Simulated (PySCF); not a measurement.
```xyz
16

C    -1.0169    1.8487   -0.7180
C    -1.0838    1.0999    0.2321
C    -0.8176    0.1457    1.2771
C     0.3581   -0.7707    0.8211
C    -0.1428   -1.7991   -0.1900
O     1.3932   -0.0032    0.2904
Ga    1.4051    1.1220   -1.0575
H    -1.2856    2.5541   -1.4603
H    -1.7001   -0.4606    1.4877
H    -0.5237    0.6858    2.1805
H     0.7414   -1.2893    1.7141
H    -0.5769   -1.2737   -1.0426
H     0.6990   -2.3922   -0.5406
H    -0.8850   -2.4580    0.2550
H     2.2671    2.3548   -0.7463
H     1.1608    0.6449   -2.5140
```

Geometry: GFN2-xTB.

All numbers below come from B3LYP/def2-SVPD, SCF density, gas phase in PySCF.

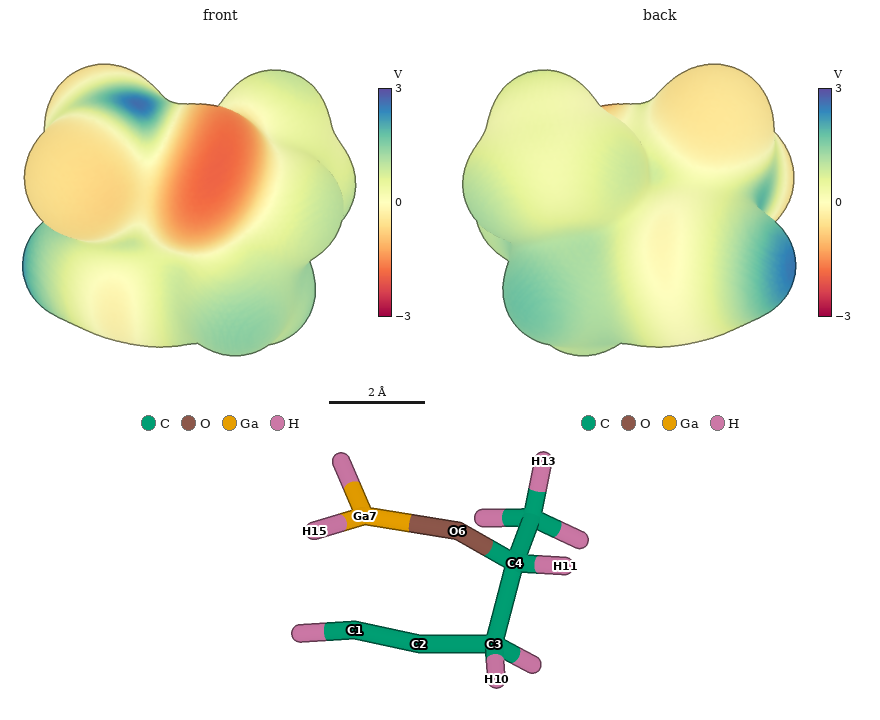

C5H9GaO. The electrostatic potential painted on the density surface at 0.004 e/bohr³, seen from the front and from behind; red is negative and blue positive. The bare structure is drawn below in the same view.

### Where is the surface potential most negative and most positive?

The most negative region (about −1.9 V) lies over O6, the most positive (about +2.5 V) over Ga7 and H8. O6 is a likely acceptor of a hydrogen bond.

Timing: the TDDFT B3LYP/def2-SVPD run behind this (16 atoms in its input) took 81 s on one thread of Arm Neoverse V1, with a peak memory of 1 GiB. The host was shared with other jobs.
